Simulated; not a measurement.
# Relaxation around Cu on the Li site in LiCl

Cu on the Li site in LiCl, a crystal with space group Fm3̄m: charge state +2, in a supercell of 64 atoms. The atoms were relaxed with PBE+U.

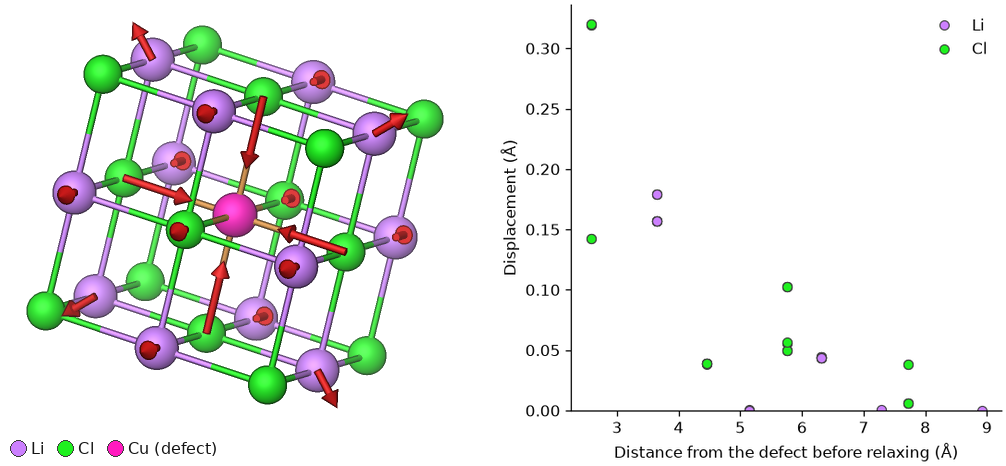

Left: the surroundings of the defect before relaxing, with arrows 5 times as long as the displacements. Right: how far each other atom moves.

The nearest neighbours of the Cu atom are six Cl. Some of them move toward it and others away: Cl from 2.57 Å to 2.25–2.72 Å. The largest displacement of another atom is 0.32 Å; beyond 5.1 Å, half the shortest distance between a defect and its periodic image, no atom moves by more than 0.11 Å.

Measured cost: 64 s on 4 threads of Arm Neoverse V2, shared host (relaxation of atoms, PBE+U, spin-polarised, Li31CuCl32, 64 atoms, charge +2, k-mesh 1×1×1, cutoff 420 eV).
